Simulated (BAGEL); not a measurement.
# singlet CH4NO+: levels of theory compared

Wanted: a comparison of 6 runs (HF/STO-3G, HF/3-21G, HF/6-31G*, B3LYP/6-31G*, B3LYP/aug-cc-pVDZ, RI-MP2/aug-cc-pVDZ) of singlet CH4NO+. 

The calculation is run with BAGEL 1.2.2.

1 further run of the same task is left out (set aside as unsound or not needed).

**1. The molecule**

The species is CH4NO+ (7 atoms), meant as a singlet with charge +1. SMILES of the parent species: `CN[O]`. Geometry: relaxed at GFN2-xTB. That shape belongs to the parent species and isn't relaxed for this state.

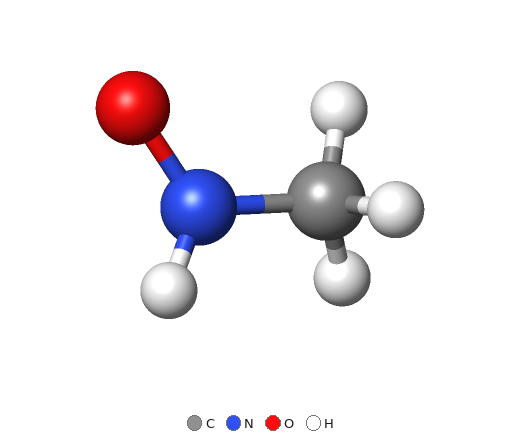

Viewed from a chosen angle; carbon grey, nitrogen blue, oxygen red, hydrogen white.

**2. The energy at HF/STO-3G (density fitting with qzvpp-jkfit) (run 1)**

File input.json:

```json
{ "bagel": [

{
  "title": "molecule",
  "basis": "sto-3g",
  "df_basis": "qzvpp-jkfit",
  "angstrom": true,
  "geometry": [
    { "atom": "C", "xyz": [       0.325120,       0.313760,      -0.429440 ] },
    { "atom": "N", "xyz": [      -0.331860,      -0.473290,       0.571570 ] },
    { "atom": "O", "xyz": [      -1.506630,      -0.939540,       0.409460 ] },
    { "atom": "H", "xyz": [       0.223300,       1.385940,      -0.226040 ] },
    { "atom": "H", "xyz": [      -0.134590,       0.093780,      -1.391340 ] },
    { "atom": "H", "xyz": [       1.386710,       0.063100,      -0.455700 ] },
    { "atom": "H", "xyz": [       0.037950,      -0.443760,       1.521490 ] }
  ]
},

{ "title": "hf", "charge": 1 },

{ "title": "print", "file": "orbitals.molden", "orbitals": true }

]}
```

Run with:

```bash
$ BAGEL_NUM_THREADS=1 BAGEL input.json > input.out
```

Output:

```text
* using 1 threads per process

  ===============================================================
  ===============================================================

  *** Geometry ***

  { "atom" : "C", "xyz" : [      0.614388,      0.592920,     -0.811524 ] },
  { "atom" : "N", "xyz" : [     -0.627125,     -0.894388,      1.080111 ] },
  { "atom" : "O", "xyz" : [     -2.847118,     -1.775473,      0.773767 ] },
  { "atom" : "H", "xyz" : [      0.421976,      2.619047,     -0.427154 ] },
  { "atom" : "H", "xyz" : [     -0.254338,      0.177219,     -2.629252 ] },
  { "atom" : "H", "xyz" : [      2.620502,      0.119242,     -0.861148 ] },
  { "atom" : "H", "xyz" : [      0.071715,     -0.838585,      2.875199 ] },

  Number of auxiliary basis functions:      301

  Since a DF basis is specified, we compute 2- and 3-index integrals:
    o Being stored without compression. Storage requirement is 0.001 GB

  Number of basis functions:       19
  Number of electrons      :       25

    * METHOD: MOLECULE                             0.05

  *** RHF ***

  === Nuclear Repulsion ===
    76.7944184659

      * DIIS with orbital gradients will be used.

  === RHF iteration (sto-3g) ===
      0       -166.78703605          0.04950509           0.00
      1       -166.87629728          0.03997704           0.00
      2       -166.99534939          0.00271366           0.00
      3       -166.99711962          0.00123384           0.00
      4       -166.99753954          0.00048816           0.00
      5       -166.99761614          0.00006505           0.00
      6       -166.99761704          0.00001995           0.00
      7       -166.99761712          0.00000975           0.00
      8       -166.99761715          0.00000602           0.00
      9       -166.99761716          0.00000460           0.00
     10       -166.99761718          0.00000250           0.00
     11       -166.99761718          0.00000095           0.00
     12       -166.99761718          0.00000037           0.00
     13       -166.99761718          0.00000016           0.00
     14       -166.99761718          0.00000006           0.00
     15       -166.99761718          0.00000002           0.00
     16       -166.99761718          0.00000001           0.00
     17       -166.99761718          0.00000000           0.00
    * SCF iteration converged.

    * Permanent dipole moment:
           (   -0.538704,    -0.216843,    -0.529948) a.u.

    * METHOD: HF                                   0.08

    * METHOD: PRINT                                0.00

  ===============================================================
```

Wall time 0.36 s (1 thread of Arm Neoverse V2, shared host).

**3. A single-point energy at HF/3-21G (density fitting with qzvpp-jkfit) (run 2)**

File job.json:

```json
{ "bagel" : [

{
  "title" : "molecule",
  "basis" : "3-21g",
  "df_basis" : "qzvpp-jkfit",
  "angstrom" : true,
  "geometry" : [
    { "atom" : "C", "xyz" : [       0.325120,       0.313760,      -0.429440 ] },
    { "atom" : "N", "xyz" : [      -0.331860,      -0.473290,       0.571570 ] },
    { "atom" : "O", "xyz" : [      -1.506630,      -0.939540,       0.409460 ] },
    { "atom" : "H", "xyz" : [       0.223300,       1.385940,      -0.226040 ] },
    { "atom" : "H", "xyz" : [      -0.134590,       0.093780,      -1.391340 ] },
    { "atom" : "H", "xyz" : [       1.386710,       0.063100,      -0.455700 ] },
    { "atom" : "H", "xyz" : [       0.037950,      -0.443760,       1.521490 ] }
  ]
},

{
  "title" : "hf",
  "charge" : 1
},

{
  "title" : "print",
  "file" : "orbitals.molden",
  "orbitals" : true
}

]}
```

Run with:

```bash
$ BAGEL_NUM_THREADS=1 BAGEL job.json > job.out
```

Output:

```text
* using 1 threads per process

  ===============================================================
  ===============================================================

  *** Geometry ***

  { "atom" : "C", "xyz" : [      0.614388,      0.592920,     -0.811524 ] },
  { "atom" : "N", "xyz" : [     -0.627125,     -0.894388,      1.080111 ] },
  { "atom" : "O", "xyz" : [     -2.847118,     -1.775473,      0.773767 ] },
  { "atom" : "H", "xyz" : [      0.421976,      2.619047,     -0.427154 ] },
  { "atom" : "H", "xyz" : [     -0.254338,      0.177219,     -2.629252 ] },
  { "atom" : "H", "xyz" : [      2.620502,      0.119242,     -0.861148 ] },
  { "atom" : "H", "xyz" : [      0.071715,     -0.838585,      2.875199 ] },

  Number of auxiliary basis functions:      301

  Since a DF basis is specified, we compute 2- and 3-index integrals:
    o Being stored without compression. Storage requirement is 0.003 GB

  Number of basis functions:       35
  Number of electrons      :       25

    * METHOD: MOLECULE                             0.05

  *** RHF ***

  === Nuclear Repulsion ===
    76.7944184659

      * DIIS with orbital gradients will be used.

  === RHF iteration (3-21g) ===
      0       -168.00327926          0.03782678           0.00
      1       -168.04135430          0.03971567           0.00
      2       -168.15063938          0.00332428           0.00
      3       -168.15356535          0.00159265           0.00
      4       -168.15410092          0.00076555           0.00
      5       -168.15431796          0.00036844           0.00
      6       -168.15435863          0.00011398           0.00
      7       -168.15436287          0.00003233           0.00
      8       -168.15436324          0.00001934           0.00
      9       -168.15436346          0.00001445           0.00
     10       -168.15436362          0.00001084           0.00
     11       -168.15436373          0.00000511           0.00
     12       -168.15436376          0.00000219           0.00
     13       -168.15436376          0.00000076           0.00
     14       -168.15436376          0.00000023           0.00
     15       -168.15436376          0.00000013           0.00
     16       -168.15436376          0.00000007           0.00
     17       -168.15436376          0.00000004           0.00
     18       -168.15436376          0.00000002           0.00
     19       -168.15436376          0.00000001           0.00
     20       -168.15436376          0.00000001           0.00
    * SCF iteration converged.

    * Permanent dipole moment:
           (   -0.989477,    -0.499307,    -0.437939) a.u.

    * METHOD: HF                                   0.14

    * METHOD: PRINT                                0.00

  ===============================================================
```

Wall time 0.42 s (1 thread of Arm Neoverse V2, shared host).

Runs 3 to 5 aren't shown in full; the table further down has their settings and results.

**4. A single-point energy at RI-MP2/aug-cc-pVDZ (density fitting with qzvpp-jkfit) (run 6)**

File mp2.json:

```json
{ "bagel" : [

{
  "title" : "molecule",
  "basis" : "aug-cc-pvdz.json",
  "df_basis" : "qzvpp-jkfit",
  "angstrom" : "true",
  "geometry" : [
    { "atom" : "C", "xyz" : [       0.325120,       0.313760,      -0.429440 ] },
    { "atom" : "N", "xyz" : [      -0.331860,      -0.473290,       0.571570 ] },
    { "atom" : "O", "xyz" : [      -1.506630,      -0.939540,       0.409460 ] },
    { "atom" : "H", "xyz" : [       0.223300,       1.385940,      -0.226040 ] },
    { "atom" : "H", "xyz" : [      -0.134590,       0.093780,      -1.391340 ] },
    { "atom" : "H", "xyz" : [       1.386710,       0.063100,      -0.455700 ] },
    { "atom" : "H", "xyz" : [       0.037950,      -0.443760,       1.521490 ] }
  ]
},

{
  "title" : "hf",
  "charge" : 1
},

{
  "title" : "mp2",
  "charge" : 1,
  "ncore" : 3
}

]}
```

The basis set aug-cc-pVDZ is read from a file made from the Basis Set Exchange's data (not shown).

Run with:

```bash
$ BAGEL_NUM_THREADS=1 BAGEL mp2.json > mp2.out
```

Output:

```text
* using 1 threads per process

  ===============================================================
  ===============================================================

  *** Geometry ***

  { "atom" : "C", "xyz" : [      0.614388,      0.592920,     -0.811524 ] },
  { "atom" : "N", "xyz" : [     -0.627125,     -0.894388,      1.080111 ] },
  { "atom" : "O", "xyz" : [     -2.847118,     -1.775473,      0.773767 ] },
  { "atom" : "H", "xyz" : [      0.421976,      2.619047,     -0.427154 ] },
  { "atom" : "H", "xyz" : [     -0.254338,      0.177219,     -2.629252 ] },
  { "atom" : "H", "xyz" : [      2.620502,      0.119242,     -0.861148 ] },
  { "atom" : "H", "xyz" : [      0.071715,     -0.838585,      2.875199 ] },

  Number of auxiliary basis functions:      301

  Since a DF basis is specified, we compute 2- and 3-index integrals:
    o Being stored without compression. Storage requirement is 0.027 GB

  Number of basis functions:      105
  Number of electrons      :       25

    * METHOD: MOLECULE                             0.10

  *** RHF ***

  === Nuclear Repulsion ===
    76.7944184659

      * DIIS with orbital gradients will be used.

  === RHF iteration (aug-cc-pvdz.json) ===
      0       -169.00760666          0.01242593           0.02
      1       -169.11594175          0.00524706           0.02
      2       -169.12800592          0.00163144           0.02
[... 18 lines of this table left out ...]
     21       -169.13112115          0.00000001           0.02
    * SCF iteration converged.

    * Permanent dipole moment:
           (   -1.004696,    -0.473631,    -0.399155) a.u.

    * METHOD: HF                                   0.63

  *** RHF ***

  === Nuclear Repulsion ===
    76.7944184659

      * DIIS with orbital gradients will be used.

  === RHF iteration (aug-cc-pvdz.json) ===
      0       -169.13112115          0.00000000           0.02
    * SCF iteration converged.

    * Permanent dipole moment:
           (   -1.004696,    -0.473630,    -0.399155) a.u.

  === DF-MP2 calculation ===

    * freezing 3 orbitals
    * 3-index integral transformation done
    * assembly done

      MP2 correlation energy:   -0.5291018536      0.02

      MP2 total energy:       -169.6602230008

    * METHOD: MP2                                  0.08

  ===============================================================
```

Run time: 1.1 s. Hardware: 1 thread of Arm Neoverse V2, shared host.

**5. Overview of the runs**

| run | level | frozen core orbitals | energy (Eh) | HOMO energy (eV) | LUMO energy (eV) | HOMO–LUMO gap (eV) | wall time |
| --- | --- | --- | --- | --- | --- | --- | --- |
| 1 | HF/STO-3G (density fitting with qzvpp-jkfit) | – | -166.997617 | -20.70 | -5.26 | 15.44 | 0.36 s |
| 2 | HF/3-21G (density fitting with qzvpp-jkfit) | – | -168.154364 | -21.46 | -6.92 | 14.55 | 0.42 s |
| 3 | HF/6-31G* (density fitting with qzvpp-jkfit, spherical functions) | – | -169.099538 | -21.52 | -6.85 | 14.67 | 0.54 s |
| 4 | B3LYP/6-31G* (density fitting with qzvpp-jkfit, spherical functions) | – | -170.081642 | -16.36 | -11.80 | 4.56 | 3.3 s |
| 5 | B3LYP/aug-cc-pVDZ (density fitting with qzvpp-jkfit) | – | -170.109067 | -16.41 | -11.88 | 4.53 | 6 s |
| 6 | RI-MP2/aug-cc-pVDZ (density fitting with qzvpp-jkfit) | 3 | -169.660223 | – | – | – | 1.1 s |

**6. Summary of results**

```
                                          quantity          value
                               run 6: total energy  -169.66022 Eh
run 6: correlation energy (3 core orbitals frozen)     -529.1 mEh
```

What this shows: Over runs 1, 2, 3, 4, 5 the HOMO–LUMO gap runs from 4.53 eV (B3LYP/aug-cc-pVDZ) to 15.44 eV (HF/STO-3G). The two ends differ in method and basis. In run 1 the basis is minimal, so the values are rough. All runs together took 12 s, the longest 6 s.
